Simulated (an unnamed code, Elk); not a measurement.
# Bonding as seen by X-rays: InAsOs5

Structure refinements treat a crystal as free atoms side by side. For a made-up structure of InAsOs5 (cell and positions from a PBEsol relaxation) the runs below show what the calculated density changes in F(hkl).

Main program and level: Elk 11.2.3 (patched build); DFT, PBE, all-electron APW+lo, Dirac cores, scalar-relativistic bands, static density, no spin.

The structure was built from a prototype and need not be the compound's stable phase.

## (1) The structure

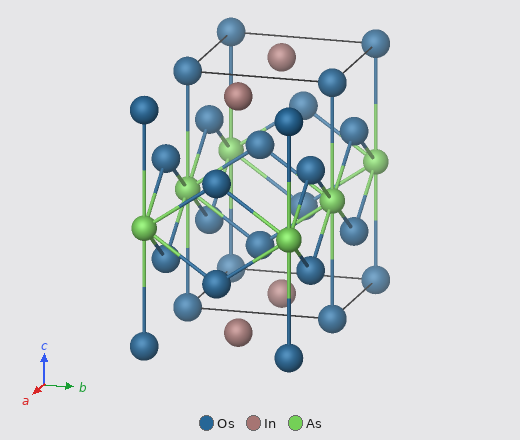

The starting structure, seen slightly off an axis (osmium blue, indium brown, arsenic green). 2×1×1 cells are drawn. Some periodic images of atoms are drawn too.

## (2) Ground state and structure factors

An all-electron density is needed, since X-rays see the cores too. Task 0 finds the density and task 195 Fourier-transforms it; tshift is off so that phases refer to the origin typed.

Input file elk.in:

```
tasks
  0
  195

xctype
  20

spinpol
  .false.

rgkmax
  7.0

gmaxvr
  14.0

lmaxo
  7

lmaxapw
  8

swidth
  0.002

tshift
  .false.

ramdisk
  .false.

hmaxvr
  5.5

maxscl
  120

epspot
  1e-06

sppath
  './'

avec
  7.65714337843 -0.00000000000 -0.00000000000
  -0.00000000000 7.65714337843 -0.00000000000
  -0.00000000000 -0.00000000000 12.43260577610

atoms
  3
  'Os.in'
  5
  0.0000000000 0.0000000000 0.0000000000   0.000000 0.000000 0.000000
  0.5000000000 -0.0000000000 0.7121269370   0.000000 0.000000 0.000000
  0.5000000000 -0.0000000000 0.2878730630   0.000000 0.000000 0.000000
  -0.0000000000 0.5000000000 0.7121269370   0.000000 0.000000 0.000000
  -0.0000000000 0.5000000000 0.2878730630   0.000000 0.000000 0.000000
  'In.in'
  1
  0.5000000000 0.5000000000 0.0000000000   0.000000 0.000000 0.000000
  'As.in'
  1
  -0.0000000000 -0.0000000000 0.5000000000   0.000000 0.000000 0.000000

ngridk
  6 6 4
```

Command:

```bash
OMP_NUM_THREADS=4 elk
```

Numbers of over 12 decimals in the logs are rounded to 6 here.

The program printed:

```text
┌─────────────────────────┐
│ Elk code version 11.2.3 │
└─────────────────────────┘

All units are atomic (Hartree, Bohr, etc.)

┌─────────────────────────────────────────────────┐
│ Ground-state run starting from atomic densities │
└─────────────────────────────────────────────────┘

Lattice vectors :
   7.657143378      -0.000000000      -0.000000000
  -0.000000000       7.657143378      -0.000000000
  -0.000000000      -0.000000000       12.43260578

Reciprocal lattice vectors :
  0.8205651895       0.000000000       0.000000000
   0.000000000      0.8205651895       0.000000000
   0.000000000       0.000000000      0.5053795978

Unit cell volume      :    728.9466113
Brillouin zone volume :   0.3402858448

Muffin-tin inner radius fraction :   0.1000000000E-01

Nuclei treated as point charges

Species : 1 (Os)
 parameters loaded from : Os.in
 name : osmium
 nuclear charge    :   -76.00000000
 electronic charge :    76.00000000
 atomic mass :    346768.0767
 muffin-tin radius :    2.476388194
 number of radial points in muffin-tin :   1393
 inner part over the whole radius :   0.9981074066E-02
 number on inner part of muffin-tin    :    997
 approximate nuclear radius :   0.1019601503E-03
 number of mesh points to nuclear radius :    525
 atomic positions (lattice), magnetic fields (Cartesian) :
  1 :   0.00000000  0.00000000  0.00000000    0.00000000  0.00000000  0.00000000
  2 :   0.50000000  0.00000000 -0.28787306    0.00000000  0.00000000  0.00000000
  3 :   0.50000000  0.00000000  0.28787306    0.00000000  0.00000000  0.00000000
  4 :   0.00000000  0.50000000 -0.28787306    0.00000000  0.00000000  0.00000000
  5 :   0.00000000  0.50000000  0.28787306    0.00000000  0.00000000  0.00000000

Species : 2 (In)
 parameters loaded from : In.in
 name : indium
 nuclear charge    :   -49.00000000
 electronic charge :    49.00000000
 atomic mass :    209300.4102
 muffin-tin radius :    2.600000000
 number of radial points in muffin-tin :   1193
 inner part over the whole radius :   0.9943151076E-02
 number on inner part of muffin-tin    :    850
 approximate nuclear radius :   0.8768807633E-04
 number of mesh points to nuclear radius :    427
 atomic positions (lattice), magnetic fields (Cartesian) :
  1 :   0.50000000  0.50000000  0.00000000    0.00000000  0.00000000  0.00000000

Species : 3 (As)
 parameters loaded from : As.in
 name : arsenic
 nuclear charge    :   -33.00000000
 electronic charge :    33.00000000
 atomic mass :    136573.7220
 muffin-tin radius :    2.122618452
 number of radial points in muffin-tin :    993
 inner part over the whole radius :   0.9906799476E-02
 number on inner part of muffin-tin    :    700
 approximate nuclear radius :   0.7712558785E-04
 number of mesh points to nuclear radius :    344
 atomic positions (lattice), magnetic fields (Cartesian) :
  1 :   0.00000000  0.00000000  0.50000000    0.00000000  0.00000000  0.00000000

Total number of atoms per unit cell :    7
Total muffin-tin volume :    431.7457734
 ratio of muffin-tin to unit cell volume :   0.5922872358

Spin treatment :
 spin-unpolarised

Number of Bravais lattice symmetries :   16
Number of crystal symmetries         :   16
Crystal has inversion symmetry
Real symmetric eigensolver will be used

k-point grid :      6     6     4
k-point offset :    0.000000000       0.000000000       0.000000000
k-point set is reduced with full crystal symmetry group
Total number of k-points :       30

Muffin-tin radius times maximum |G+k| :    7.000000000
 using average radius
Maximum |G+k| for APW functions       :    2.864733244
Maximum (1/2)|G+k|²                   :    4.103348280
Maximum |G| for potential and density :    14.00000000
Constant for pseudocharge density :    9
 order of it for each species :   16  16  16
 order of it for pair densities of each species (exact exchange by exxq0 0: 17) :   10  11   6
Radial integration step length :    1

G-vector grid sizes :     35    35    56
Number of G-vectors :    33795

[...]
correlation                 :     -27.644125854317
 electron entropic           :    -0.30155212438010E-02
 total energy                :     -94557.149071363

Density of states at Fermi energy :    234.1984083
 (states/Hartree/unit cell)

Estimated indirect band gap :   0.7441560962E-03
 from k-point 22 to k-point 14
Estimated direct band gap   :   0.1101044317E-02
 at k-point 22

Charges :
 core                        :    278.0000000
 valence                     :    184.0000000
 interstitial                :    12.44711480
 muffin-tins (core leakage)
  species : 1 (Os)
[...]
species : 2 (In)
[...]
species : 3 (As)
[...]
total in muffin-tins        :    449.5528852
 total calculated charge     :    461.9968314
 total charge                :    462.0000000
 error                       :   0.3168637874E-02

RMS change in Kohn-Sham potential (target) :   0.1467801250     (  0.1000000000E-05)
Absolute change in total energy (target)   :   0.5209860398     (  0.1000000000E-03)

[... loops 3 to 16 left out ...]

┌──────────────────┐
│ Loop number : 17 │
└──────────────────┘

Energies :
 Fermi                       :     0.460640
 sum of occupied eigenvalues :     -57793.908425127
 electron kinetic            :      106586.85636170
 core electron kinetic       :      102446.59010926
 Coulomb                     :     -199190.78452996
 Coulomb potential           :     -161830.25486911
 nuclear-nuclear             :     -9575.4704001978
 electron-nuclear            :     -217639.83364206
 Hartree                     :      28024.519512304
 Madelung                    :     -118275.65709540
 xc potential                :     -2550.5099177141
 exchange                    :     -1922.3727390505
 correlation                 :     -27.641778764058
 electron entropic           :    -0.33690747363232E-02
 total energy                :     -94553.946055145

Density of states at Fermi energy :    263.3703296
 (states/Hartree/unit cell)

Estimated indirect band gap :   0.8369627630E-03
 from k-point 9 to k-point 6
Estimated direct band gap   :   0.2124374631E-02
 at k-point 13

Charges :
 core                        :    278.0000000
 valence                     :    184.0000000
 interstitial                :    11.84704260
 muffin-tins (core leakage)
  species : 1 (Os)
[...]
species : 2 (In)
[...]
species : 3 (As)
[...]
total in muffin-tins        :    450.1529574
 total calculated charge     :    461.9967146
 total charge                :    462.0000000
 error                       :   0.3285351037E-02

RMS change in Kohn-Sham potential (target) :   0.2325011983E-06 (  0.1000000000E-05)
Absolute change in total energy (target)   :   0.5189955118E-05 (  0.1000000000E-03)

Convergence targets achieved

┌──────────────────┐
│ Loop number : 18 │
└──────────────────┘

Energies :
 Fermi                       :     0.460639
 sum of occupied eigenvalues :     -57793.908535441
 electron kinetic            :      106586.85626640
 core electron kinetic       :      102446.59005467
 Coulomb                     :     -199190.78452347
 Coulomb potential           :     -161830.25486984
 nuclear-nuclear             :     -9575.4704001978
 electron-nuclear            :     -217639.83362957
 Hartree                     :      28024.519506302
 Madelung                    :     -118275.65708855
 xc potential                :     -2550.5099320049
 exchange                    :     -1922.3727388319
 correlation                 :     -27.641778759453
 electron entropic           :    -0.33690748758066E-02
 total energy                :     -94553.946143732

Density of states at Fermi energy :    263.3703331
 (states/Hartree/unit cell)

Estimated indirect band gap :   0.8369689738E-03
 from k-point 9 to k-point 6
Estimated direct band gap   :   0.2124364317E-02
 at k-point 13

Charges :
 core                        :    278.0000000
 valence                     :    184.0000000
 interstitial                :    11.84704233
 muffin-tins (core leakage)
  species : 1 (Os)
[...]
atom 5                    :    74.28336487     (  0.2369592522E-07)
  species : 2 (In)
   atom 1                    :    47.80274040     (  0.1347554194E-03)
  species : 3 (As)
   atom 1                    :    30.98145221     (  0.7916533350E-03)
 total in muffin-tins        :    450.1529577
 total calculated charge     :    461.9967146
 total charge                :    462.0000000
 error                       :   0.3285350791E-02

┌──────────────────────────────┐
│ Self-consistent loop stopped │
└──────────────────────────────┘

Warning : core states of species 2 leak from the muffin-tin :   0.1347554194E-03

Warning : core states of species 3 leak from the muffin-tin :   0.7916533350E-03

Wrote STATE.OUT
```

It took 1.7 min on 4 threads of Arm Neoverse V2, shared host; peak memory 0.37 GiB.

SFACRHO.OUT:

```text

h k l indices transformed by vhmat matrix:
   1.000000000       0.000000000       0.000000000    
   0.000000000       1.000000000       0.000000000    
   0.000000000       0.000000000       1.000000000    

      h      k      l  multipl.   |H|            Re(F)            Im(F)           |F|

      0      0      0      1   0.0000000       462.00000     -0.52338725E-16   462.00000    
      0      0     -1      2  0.50537960       19.614537     -0.28004820E-13   19.614537    
      0      1      0      4  0.82056519       55.537927      0.21610454E-13   55.537927    
      0     -1     -1      8  0.96370938      -2.8610828     -0.32034699E-13   2.8610828    
      0      0      2      2   1.0107592      -103.12254      0.47589900E-13   103.12254    
     -1     -1      0      4   1.1604544      -130.17537     -0.21846526E-13   130.17537    
      1      1     -1      8   1.2657263       139.63932     -0.35790451E-13   139.63932    
      1      0     -2      8   1.3019068       51.087705      0.61576900E-13   51.087705    
      0      0     -3      2   1.5161388       237.10210      0.68239319E-13   237.10210    
     -1     -1     -2      8   1.5389245       343.93337      0.13999744E-12   343.93337    
      0     -2      0      4   1.6411304       364.24516      0.38741394E-13   364.24516    
     -2      0     -1      8   1.7171830       15.527839     -0.25393923E-13   15.527839    
     -1      0     -3      8   1.7239501     -0.46166033     -0.65914918E-13  0.46166033    
      2     -1      0      8   1.8348395       46.641963     -0.38740750E-13   46.641963    
     -1     -2      1     16   1.9031670      0.54060683E-01  0.20793801E-13  0.54060683E-01
      1      1      3      8   1.9092751      -81.929208      0.18272905E-12   81.929208    
      0     -2      2      8   1.9274188      -89.574153      0.23484075E-14   89.574153    
      0      0     -4      2   2.0215184       244.36123      0.19217503E-12   244.36123
```

Elk indexes on the primitive cell of elk.in and gives |H| = 4π sin θ/λ in inverse bohr. Below, one row stands for each form hkl of the conventional cell (m members, Friedel mates merged), F is for one primitive cell and the density is static (no thermal factor). Free-atom factors are Waasmaier and Kirfel's, and R is Σm||F|−|F'||/Σm|F|.

| hkl | m | sin θ/λ (Å⁻¹) | abs F, DFT | neutral atoms | diff. |
| --- | --- | --- | --- | --- | --- |
| 001 | 2 | 0.076 | 19.614 | 19.575 | +0.039 |
| 100 | 4 | 0.123 | 55.538 | 55.438 | +0.100 |
| 101 | 8 | 0.145 | 2.861 | 2.940 | -0.079 |
| 002 | 2 | 0.152 | 103.123 | 102.909 | +0.214 |
| 110 | 4 | 0.174 | 130.175 | 130.150 | +0.025 |
| 111 | 8 | 0.190 | 139.639 | 139.823 | -0.184 |
| 102 | 8 | 0.196 | 51.088 | 51.053 | +0.035 |
| 003 | 2 | 0.228 | 237.102 | 237.760 | -0.658 |
| 112 | 8 | 0.231 | 343.933 | 344.831 | -0.898 |
| 200 | 4 | 0.247 | 364.245 | 365.360 | -1.115 |
| 201 | 8 | 0.258 | 15.528 | 15.626 | -0.098 |
| 103 | 8 | 0.259 | 0.462 | 0.441 | +0.021 |
| 210 | 8 | 0.276 | 46.642 | 46.893 | -0.251 |
| 211 | 16 | 0.286 | 0.054 | 0.032 | +0.022 |

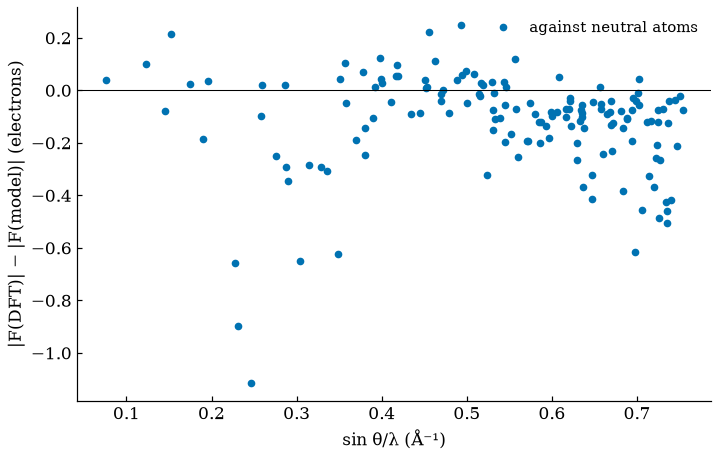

Difference between the calculated structure factors and the independent-atom ones.

## (3) The highest occupied states alone

An energy window below the Fermi level keeps the highest occupied states, to see at which angles they scatter; shallow core shells can lie inside it and anion s states outside. No new self-consistency is needed.

elk.in, as its differences from that of step 2:

```diff
@@ -1,3 +1,2 @@
 tasks
-  0
   195
@@ -40,2 +39,5 @@
 
+wsfac
+  0.093150 0.760640
+
 sppath
```

Command:

```bash
OMP_NUM_THREADS=4 elk
```

The program printed:

```text
┌─────────────────────────────────┐
│ Elk code version 11.2.3 started │
└─────────────────────────────────┘

Info(readinput): the functional depends on the density's gradient
 muffin-tin radial points multiplied by    2.00000
 (not where nrmtscf is given)

┌────────────────────┐
│ Current task : 195 │
└────────────────────┘
Info(checkmt): changed muffin-tin radius of species 1 (Os) from   2.8000 to   2.4764
Info(checkmt): changed muffin-tin radius of species 3 (As) from   2.4000 to   2.1226

Info(sfacrho): density structure factors written to SFACRHO.OUT

 Energy window :   0.9315000000E-01  0.7606400000

┌──────────────────┐
│ Elk code stopped │
└──────────────────┘
```

The job ended after 17 s (4 threads; peak memory 0.18 GiB; 23 s of CPU time).

States within 10 eV below the Fermi level hold 45.98 electrons; any levels below the window count with the cores. Their amplitudes can exceed the total, where window and core parts have opposite phase:

| hkl | sin θ/λ (Å⁻¹) | abs F, window | abs F, all |
| --- | --- | --- | --- |
| 001 | 0.076 | 0.063 | 19.614 |
| 100 | 0.123 | 4.961 | 55.538 |
| 101 | 0.145 | 1.894 | 2.861 |
| 002 | 0.152 | 7.319 | 103.123 |
| 110 | 0.174 | 7.039 | 130.175 |
| 111 | 0.190 | 4.132 | 139.639 |
| 102 | 0.196 | 2.393 | 51.088 |
| 003 | 0.228 | 4.642 | 237.102 |
| 112 | 0.231 | 6.008 | 343.933 |
| 200 | 0.247 | 5.058 | 364.245 |

## (4) Another functional

The difference from free atoms is small, so it is set against the change that LDA (Perdew-Wang) makes.

elk.in, as its differences from that of step 3:

```diff
@@ -1,2 +1,3 @@
 tasks
+  0
   195
@@ -4,3 +5,3 @@
 xctype
-  20
+  3
 
@@ -39,5 +40,2 @@
 
-wsfac
-  0.093150 0.760640
-
 sppath
```

Command:

```bash
OMP_NUM_THREADS=4 elk
```

The program printed:

```text
┌─────────────────────────┐
│ Elk code version 11.2.3 │
└─────────────────────────┘

All units are atomic (Hartree, Bohr, etc.)

┌─────────────────────────────────────────────────┐
│ Ground-state run starting from atomic densities │
└─────────────────────────────────────────────────┘

Lattice vectors :
   7.657143378      -0.000000000      -0.000000000
  -0.000000000       7.657143378      -0.000000000
  -0.000000000      -0.000000000       12.43260578

Reciprocal lattice vectors :
  0.8205651895       0.000000000       0.000000000
[...]
species : 2 (In)
   atom 1                    :    47.82761115     (  0.1326093838E-03)
  species : 3 (As)
   atom 1                    :    31.00297857     (  0.8099982617E-03)
 total in muffin-tins        :    450.2466002
 total calculated charge     :    461.9966097
 total charge                :    462.0000000
 error                       :   0.3390289227E-02

┌──────────────────────────────┐
│ Self-consistent loop stopped │
└──────────────────────────────┘

Warning : core states of species 2 leak from the muffin-tin :   0.1326093838E-03

Warning : core states of species 3 leak from the muffin-tin :   0.8099982617E-03

Wrote STATE.OUT
[key lines of the parts left out:]
total energy                :     -94496.617417345
```

Elapsed: 62 s, on 4 threads; peak memory 0.25 GiB; 3.6 min of CPU time.

Against the first run R = 0.02 %; the largest change is -0.064 at 220.

## (5) Basis size

A smaller basis shows how fast F responds to it; the change is likely larger than the basis error of the first run, but doesn't show convergence.

elk.in, as its differences from that of step 4:

```diff
@@ -5,3 +5,3 @@
 xctype
-  3
+  20
 
@@ -11,3 +11,3 @@
 rgkmax
-  7.0
+  5.5
```

Command:

```bash
OMP_NUM_THREADS=4 elk
```

The program printed:

```text
┌─────────────────────────┐
│ Elk code version 11.2.3 │
└─────────────────────────┘

All units are atomic (Hartree, Bohr, etc.)

┌─────────────────────────────────────────────────┐
│ Ground-state run starting from atomic densities │
└─────────────────────────────────────────────────┘

Lattice vectors :
   7.657143378      -0.000000000      -0.000000000
  -0.000000000       7.657143378      -0.000000000
  -0.000000000      -0.000000000       12.43260578

Reciprocal lattice vectors :
  0.8205651895       0.000000000       0.000000000
[...]
species : 2 (In)
   atom 1                    :    47.78923292     (  0.1354404815E-03)
  species : 3 (As)
   atom 1                    :    30.95643204     (  0.8019291643E-03)
 total in muffin-tins        :    449.5923498
 total calculated charge     :    462.0003657
 total charge                :    462.0000000
 error                       :   0.3656730628E-03

┌──────────────────────────────┐
│ Self-consistent loop stopped │
└──────────────────────────────┘

Warning : core states of species 2 leak from the muffin-tin :   0.1354404815E-03

Warning : core states of species 3 leak from the muffin-tin :   0.8019291643E-03

Wrote STATE.OUT
[key lines of the parts left out:]
total energy                :     -94553.473020285
```

Run time: 1.7 min. Hardware: 4 threads; peak memory 0.37 GiB.

Against the first run R = 0.03 %; the largest change is +0.357 at 220.

## (6) Settings against the effect

```
              run  R against the first run (%)  R against neutral atoms, low angle (%)  wall time
    PBE, rgkmax 7                         0.00                                    0.27    1.7 min
LDA (Perdew-Wang)                         0.02                                    0.27       62 s
       rgkmax 5.5                         0.03                                    0.29    1.7 min
```

## (7) Summary of results

* R against neutral atoms, sin θ/λ < 0.3 Å⁻¹: 0.27 %
* R against neutral atoms, 0.3 to 0.75 Å⁻¹: 0.19 %

Independent neutral atoms miss the calculated amplitudes by R = 0.27 % below 0.3 Å⁻¹ and 0.19 % from there to 0.75 Å⁻¹; by shells, 0.39 % below 0.15 Å⁻¹ (3 forms), 0.27 % 0.15 to 0.3 (13 forms), 0.13 % 0.3 to 0.45 (23 forms), 0.21 % above 0.45 (110 forms). Bonding, aspherical density and the tables' own atoms all enter these figures, and the runs don't part them. The largest change of an amplitude is -1.12 electrons, at 200. The window's part falls from 46.0 electrons at the origin to at most 0.76 between 0.45 and 0.75 Å⁻¹. Below 0.3 Å⁻¹ the changes that finished (LDA (Perdew-Wang) and rgkmax 5.5) move F by R = 0.05 % at most, against the 0.27 % that separates it from free atoms. A single amplitude moves by up to 0.36 electrons, against 1.12 for the largest difference from free atoms. The k-mesh has no finished test. These runs have no spin, though d or f shells may be open. Spin-orbit coupling is left out, which can matter for elements this heavy. Part of the difference isn't bonding: the tables are fits to free atoms and ions calculated by other methods than this functional. Thermal motion, anomalous dispersion and extinction are left out.

[Logs are printed without paths, hosts, clocks, repeated set-up lines and the standing remarks that a program may print on its own settings, such as how far it seeks lower states.]

[Hosts, paths, dates, database ids (printed as entryN), source tags and the programs' standing remarks are cut or masked in the printed files.]
